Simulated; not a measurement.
# SnO2 monolayer (2H): from the cell to its phonons, part 2 of 3

Wanted: phonon frequencies of SnO2 monolayer (2H) and what follows from them.

DFT PBE, scalar-relativistic, plane waves, PAW.

So far. Step 2 (Relaxation, k-mesh 15×15×1, smearing width 0.1 eV): The program solves this slab on a cell height of its own, 28.7 Å, in place of the one typed. Step 3 (Bringing the structure to rest, k-mesh 12×12×1 …): Little changed from the start: no atom moved by 0.005 Å and no cell edge by 0.1 %.

### Step 4. Relaxing to small forces for the phonons

Phonons need a cell at rest on their own settings, so the relaxation is repeated with tight tolerances on forces and stress, using the mesh and the filling of the phonon run that follows.

File input.yaml:

```yaml
crystal:
  lattice:
    - [3.1021640206, 0.0, 0.0]
    - [-1.5510820103, 2.6865528486, 0.0]
    - [0.0, 0.0, 28.7]
  atoms:
    - { symbol: Sn, position: [0.3333333333, 0.6666666667, 0.3484320557] }
    - { symbol: O, position: [0.6666666667, 0.3333333333, 0.3913037842] }
    - { symbol: O, position: [0.6666666667, 0.3333333333, 0.3055603273] }
  periodic: [true, true, false]
kpoints:
  mp_grid: { grid: [12, 12, 1] }
hamiltonian:
  xc: pbe
scf:
  occupations: { method: fixed }
output:
  forces: true
  stress: true
  eigenvalues: true
  write_density: true
  write_potential: true
  elf: true
  volumetric_format: npy
relax:
  adjacent_minimum: "off"
  f_tol: 0.001
  max_steps: 60
  cell: { stress_2d_tol: 0.002 }
```

On the command line:

```
dft run input.yaml --threads 4 --pin off --max-ram 14336MiB --backend cpu --events-out ev --progress --plain --runs-dir out
```

Numbers of over 12 decimals in the logs are rounded to 6 here.

The program printed:

```text
[...]
Crystal: 3 atoms, lattice volume = 239.189 Å³
Basis set: ecut = 420 eV, 4631 PW (Γ), exchange–correlation on 48×48×384 points (8 copies of the dense FFT grid, shifted against one another)
Bands: 17, of which v1, the nominal top of the filled ones, is band 13 counted from 1 (12 counted from 0)
Symmetry: 12 space group operations
[...]
--- Relaxed structure (3 steps of the walk, 3 accepted, 1 SCFs on fresh bases) ---
[...]
cell:  # Å, volume = 239.1556 Å³
    - [3.101944, 0.0, 0.0]
    - [-1.550972, 2.686363, 0.0]
    - [0.0, 0.0, 28.7]
  atoms:
    - { symbol: Sn, position: [0.333333, 0.666667, 0.348432] }
    - { symbol: O, position: [0.666667, 0.333333, 0.391302] }
    - { symbol: O, position: [0.666667, 0.333333, 0.305562] }
[key lines of the parts left out:]
SCF converged after 7 iterations
Free energy (F): -7157.060494 eV
Fermi energy:    -8.450401 eV
P = ½ c Tr σ = -0.0003 N/m
```

Elapsed: 12 s, on 4 threads of Arm Neoverse V1, shared host; peak memory 0.52 GiB; 45 s of CPU time.

Little changed from the start: no atom moved by 0.005 Å and no cell edge by 0.1 %.

Numbers from this step:

* gap on the k-mesh: 0.6507 eV

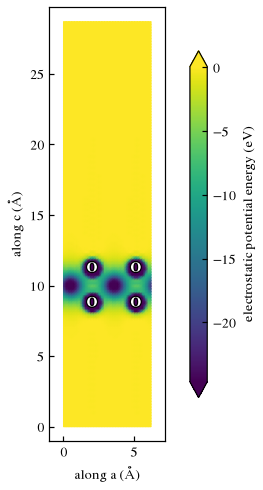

Electrostatic potential energy in the ac plane at fractional y = 0.333, with atoms of O within 0.2 Å of it. With pseudopotentials it is smooth inside the atoms' cores, unlike the true potential.

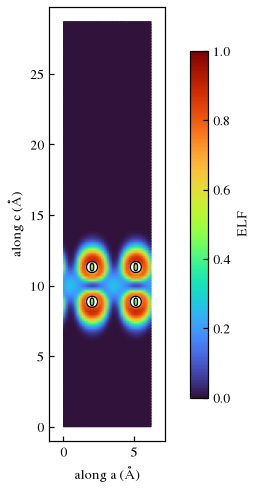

ELF in the ac plane at fractional y = 0.333, with atoms of O within 0.2 Å of it. It is the smooth field of the valence electrons, not physical close to the nuclei.

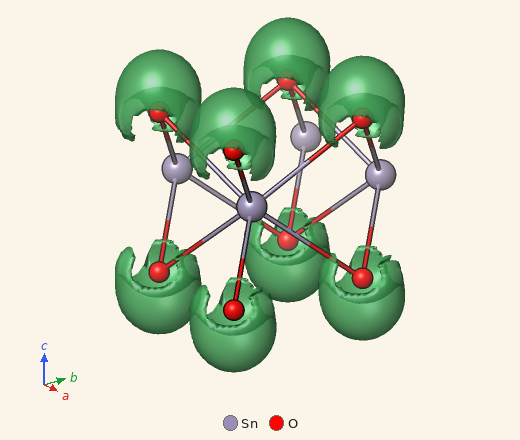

Surface of ELF = 0.81. 2×2×1 cells are drawn.

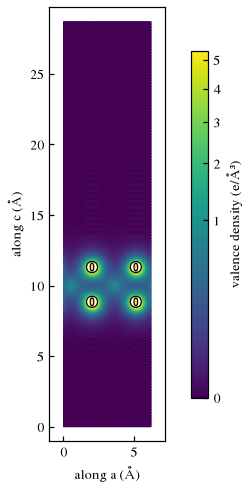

Valence density in the ac plane at fractional y = 0.333, with atoms of O within 0.2 Å of it. It is the smooth field of the valence electrons, not physical close to the nuclei. The colour scale is stretched toward low values.

The largest force component left is 0.36 meV/Å, within the tolerances set.

### Step 5. Modes at Γ

The zone centre comes first: it holds the modes that light can see, as far as symmetry allows. The response to a homogeneous field gives the Born charges and the dielectric tensor, and its change with displacement the Raman tensors.

File input.yaml:

```yaml
crystal:
  lattice:
    - [3.1019443762, 0.0, 0.0]
    - [-1.5509721881, 2.6863626309, 0.0]
    - [0.0, 0.0, 28.7]
  atoms:
    - { symbol: Sn, position: [0.3333333333, 0.6666666667, 0.3484320557] }
    - { symbol: O, position: [0.6666666667, 0.3333333333, 0.3913020119] }
    - { symbol: O, position: [0.6666666667, 0.3333333333, 0.3055620995] }
  periodic: [true, true, false]
kpoints:
  mp_grid: { grid: [12, 12, 1] }
hamiltonian:
  xc: pbe
scf:
  occupations: { method: fixed }
output:
  eigenvalues: true
phonons:
  method: dfpt
  dielectric: true
  raman: true
```

The program printed:

```text
Warning: phonons.dielectric: true without phonons.rigid_motions: the static dielectric tensor ε⁰ will be withheld (ε∞, Z* and the rows of modes are given); for a crystal or a slab, whose only rigid motions are the translations, set phonons.rigid_motions: translations
Warning: crystal.symmetry: narrowed to the stabiliser of the run's FFT grids — unitary ops 12 → 6. A phonons.method: dfpt run fills in the rows of the dynamical matrix that it does not solve by its symmetry operations, which is exact only for operations that map its FFT grids onto themselves: filled in by any other, the frequencies could depend on the order in which like atoms are typed, or, by more than the grids' own error, on where the crystal sits among the grids' points. Excluded: 6 operations. The run can therefore solve more perturbations, solve them on more k-points, or both, and cost more. [rest of the remark cut]
[...]
Crystal: 3 atoms, lattice volume = 239.156 Å³
Basis set: ecut = 420 eV, 4631 PW (Γ), exchange–correlation on 48×48×384 points (8 copies of the dense FFT grid, shifted against one another)
Bands: 17, of which v1, the nominal top of the filled ones, is band 13 counted from 1 (12 counted from 0)
Symmetry: 12 space group operations
k-points: 43 of 144 (irreducible under 2 space group operations, time reversal used)
[...]
SCF iter   1: F=—  HF=-7157.063063 eV  |F-HF|=—  |Δ(HF+E_count)|=         —  Δρ=2.41e-3  dr2=1.04e-2  ethr=1.77e-3  ⟨swp⟩=7.7  Hψ=4711  notcnv=0  defer=83
[...]
SCF iter   9: F=-7157.060494 eV  HF=-7157.060494 eV  |F-HF|=6.37e-11  |Δ(HF+E_count)|=  4.11e-10  Δρ=1.02e-7  dr2=1.97e-11  ethr=1.00e-12  ⟨swp⟩=22.7  Hψ=9721  notcnv=0
SCF 1 converged in 9 iterations: F = -7157.060494 eV  dr2 = 1.97e-11
[...]
DFPT response loops at Γ: preconditioner auto → none (the input reference at scf.mixing.eps_inf says where Resta's filter doesn't serve); β = 0.50; Broyden in place of MSR1
── the response to a field inside a basis, on 16×16×2 k-points: an SCF that follows is theirs, and a resumed run solves both again ──
Bands: 14, of which v1, the nominal top of the filled ones, is band 13 counted from 1 (12 counted from 0)
k-points: 136
[...]
Eigensolver: Dense (136 Hₖ)
SCF iter   1: F=—  HF=-7157.060585 eV  |F-HF|=—  |Δ(HF+E_count)|=         —  Δρ=1.92e-4  dr2=1.64e-5  ethr=1.00e-1
[...]
SCF iter   6: F=-7157.060592 eV  HF=-7157.060592 eV  |F-HF|=1.27e-11  |Δ(HF+E_count)|=   1.60e-9  Δρ=1.24e-7  dr2=2.47e-11  ethr=8.59e-12
SCF 1 converged in 6 iterations: F = -7157.060592 eV  dr2 = 2.47e-11
[...]
SCF converged after 9 iterations
Free energy (F): -7157.060494 eV
[...]
Internal energy: -7157.060494 eV  (E = F + TS)
E sigma→0 (E₀):  -7157.060494 eV
Fermi energy:    -8.450405 eV
[...]
--- Band table (eV; the first three rows and the last of 43) ---
  k-point 0: bands = [... 9 lower, -9.8227, -9.2633, -9.2633, -9.1250, -7.7997, -2.7628, -0.3456, -0.1091]
  k-point 1: bands = [... 9 lower, -9.9161, -9.5296, -9.2754, -9.0819, -7.3833, -2.4279, -0.2230, 0.0343]
  k-point 2: bands = [... 9 lower, -10.1649, -10.1559, -9.3080, -8.9735, -6.6191, -1.6033, -0.1670, 0.2774]
  k-point 42: bands = [... 9 lower, -11.6822, -11.5111, -10.0012, -8.5206, -4.4237, -3.0700, 1.0060, 1.4273]
--- Phonons (Γ-DFPT): 6 representative perturbations + reference, on 43 of 144 k-points (Σ response iterations 27) ---
  ASR residual: 1.982e-4 → 0.000e0 eV/Å²; symmetrization residual: 1.484e-5 eV/Å²
  The last average, over the group as it would stand without the narrowing to the FFT grids, took up to 4.213e-7 eV/Å² of the zone centre's force constants
  ASR residual per site (eV/Å²): 6.93e-5 1.98e-4 1.86e-4
  Γ frequencies (cm⁻¹): -74.79 -74.79 0.00 0.00 0.00 323.57 323.57 512.87 618.95
  ε∞ (high-frequency dielectric tensor):
        1.830296     0.000000    -0.000000
        0.000000     1.830296    -0.000000
       -0.000000    -0.000000     1.120242
  α∞ (the layer's polarisability for a field applied outside it; Å, Gaussian; ε∞ is over the cell's 28.700 Å):
        1.896292     0.000000    -0.000000
        0.000000     1.896292    -0.000000
       -0.000000    -0.000000     0.274616
  ε⁰ (static dielectric tensor): not given — the deck does not say what the cell's rigid motions are, and on a molecule in a box or a wire the rigid rotations would enter the sum over the modes at Γ. For a crystal or a slab, whose only rigid motions are the translations, set phonons.rigid_motions: translations.
  Born effective charges Z* (e; rows j = field, columns β = displacement):
    site 0:
         4.17340   -0.00000   -0.00000
         0.00000    4.17340   -0.00000
        -0.00000   -0.00000    0.55048
    site 1:
        -2.08670    0.00000    0.00000
        -0.00000   -2.08670    0.00000
         0.00000    0.00000   -0.27524
    site 2:
        -2.08670    0.00000    0.00000
        -0.00000   -2.08670    0.00000
         0.00000    0.00000   -0.27524
  Z* charge neutrality: 2.908e-3 e pre-enforcement
  solved inside a basis spanned on kpoints, on 16×16×2 k-points transformed towards the longest dipole: ε∞ is read to err by 4.5e-3, Z* by 1.9e-2 e (field_mesh: kpoints solves on kpoints); Z* is corrected for what the basis lacks
  Raman tensors (in the event stream and the table raman_tensors.tsv): an entry may err by 1.5e-2 Å², one of the second-order susceptibility by 3.7e-3 pm/V (basis, points and sum rule); their sum over the sites missed zero by 1.034e-4 Å² ahead of its enforcement
  optical modes at Γ without the LO–TO term, one row a degenerate level:
      ω (cm⁻¹)  modes    IR ((D/Å)²/amu)  static Raman (Å⁴/amu)  depolarisation
        -74.79      2             0.0000                 0.0015           0.750
        323.57      2            31.8859                61.0799           0.750
        512.87      1             0.2774                 0.0000               —
        618.95      1             0.0000               162.6435           0.103
```

It took 5.7 min on 4 threads; peak memory 2.2 GiB.

This step gave:

| Property | Result |
| --- | --- |
| sum-rule residual before enforcement | 1.98e-4 eV/Å² |
| miss of the charge sum rule | 0.002908 e |
| estimated error of the dielectric tensor | 0.004534 |
| estimated error of the Born charges | 0.01938 e |
| point group | -6m2 |
| highest optical mode at the zone centre (no LO-TO term) | 619.0 cm⁻¹ |
| lowest optical zone-centre mode | -74.79 cm⁻¹ |
| largest Born charge (third of the trace) | 2.966 e |

Without the LO-TO term. Patterns of degenerate modes are one choice out of their space. Modes at Γ, with each element's share of the kinetic energy (negative means imaginary):

```
mode  frequency (cm⁻¹)  symmetry  Sn %  O %
   1             -74.8       E''     0  100
   2             -74.8       E''     0  100
   3               0.0  acoustic    79   21
   4               0.0  acoustic    79   21
   5               0.0  acoustic    79   21
   6             323.6        E'    21   79
   7             323.6        E'    21   79
   8             512.9      A2''    21   79
   9             619.0       A1'     0  100
```

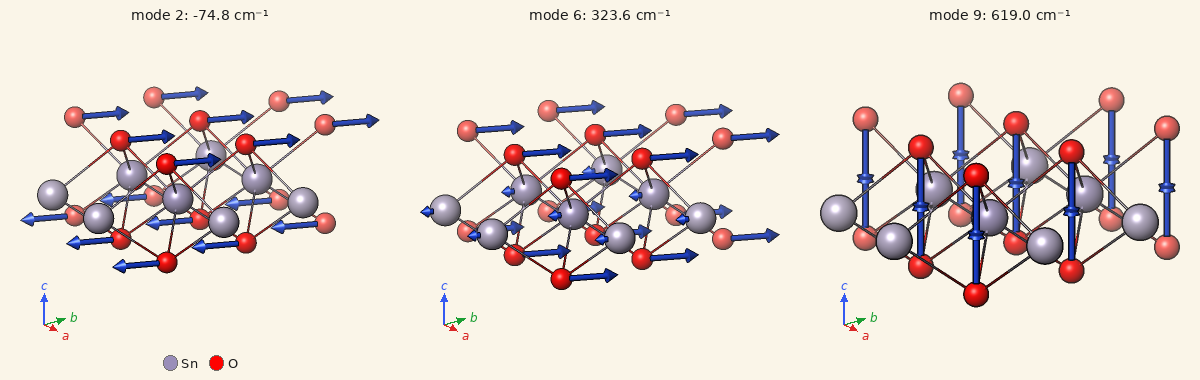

Displacement patterns of modes 2, 6 and 9 at Γ; arrows are exaggerated. 2×2×1 cells are drawn. Some periodic images of atoms are drawn too.

High-frequency dielectric tensor, averaged over the cell of height 28.7 Å or as lengthened by the program, vacuum included. Tensor:

```
      x     y     z
x  1.83     0     0
y     0  1.83     0
z     0     0  1.12
```

Born charge (rows field, columns displacement) (e), principal values of the symmetric part by kind of site:

```
atom  atoms with these values    low  middle   high   mean
 Sn1                        1   0.55    4.17   4.17   2.97
  O2                        2  -2.09   -2.09  -0.28  -1.48
```

In full for O2:

```
-2.09  0.00  0.00
 0.00 -2.09  0.00
 0.00  0.00 -0.28
```

Transverse modes; imaginary modes are left out. Infrared lines, with heights relative to the strongest:

```
position (cm⁻¹)  label  relative intensity
            324     E'                 100
            513   A2''                 0.9
            619    A1'                 0.0
```

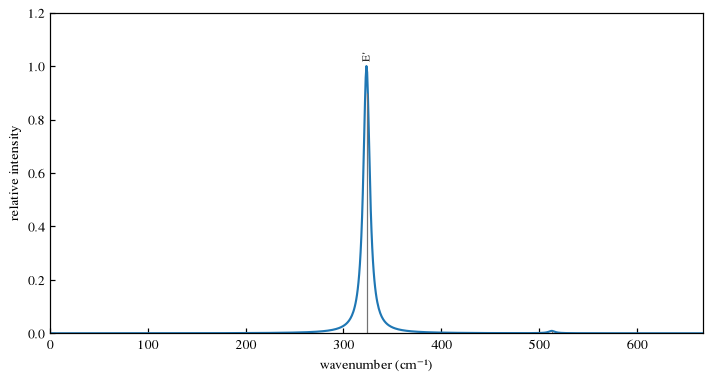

The infrared spectrum, broadened with Lorentzians of width 8 cm⁻¹; bars mark the lines.

Activity x (w_L - w)^4 (n + 1)/w, 532 nm, 300 K; imaginary modes are left out; the tensors are static ones, while 532 nm light lies above the computed direct gap, where resonance would change the heights. Lines of the Raman spectrum (strongest = 100):

```
position (cm⁻¹)  label  relative intensity
            324     E'                  92
            513   A2''                 0.0
            619    A1'                 100
```

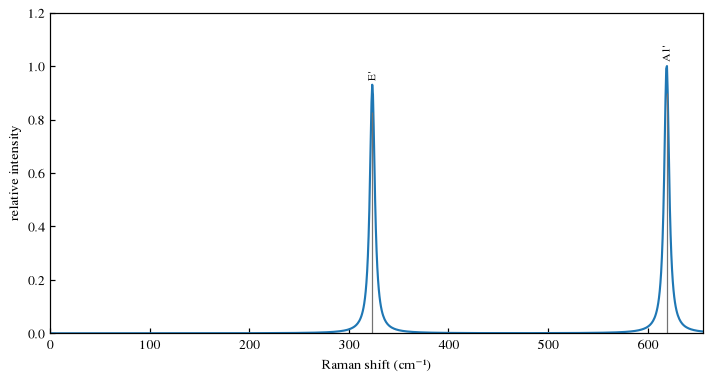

The Raman spectrum, broadened with Lorentzians of width 6 cm⁻¹; bars mark the lines.

Before it was imposed, the acoustic sum rule was missed by 2.0e-4 eV/Å² and the charge sum rule by 0.0029 e. Small misses are needed for a sound result but don't prove that mesh and cutoff are converged. The lowest optical mode is imaginary, 74.8i cm⁻¹, so the energy falls along it.

(Part 2 of 3 ends here.)

[Logs are printed without paths, hosts, clocks, repeated set-up lines and the standing remarks that a program may print on its own settings, such as how far it seeks lower states.]

[Hosts, paths, dates, database ids (printed as entryN), source tags and the programs' standing remarks are cut or masked in the printed files.]
